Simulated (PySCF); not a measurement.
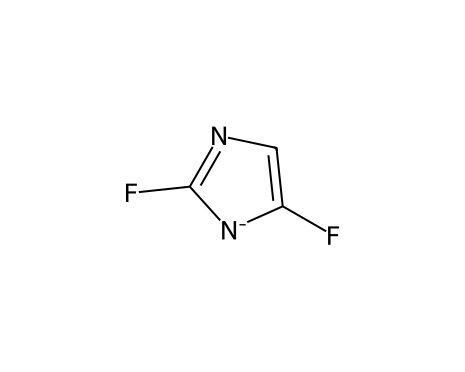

Figure drawn from computed geometries.

2D structure. The species has charge −1 and is a spin singlet.

> Write the SMILES.

Fc1cnc(F)[n-]1

> Give the formula, hydrogens included.

C3HF2N2, charge -1.

> An optimisation with PBE0-D3(BJ)/def2-SVP gave a structure of which point group?

Cs.

Time and hardware: the PBE0-D3(BJ)/def2-SVP geometry optimisation behind this (8 atoms in its input) took 28 s (wall time) on one thread (processor not recorded).
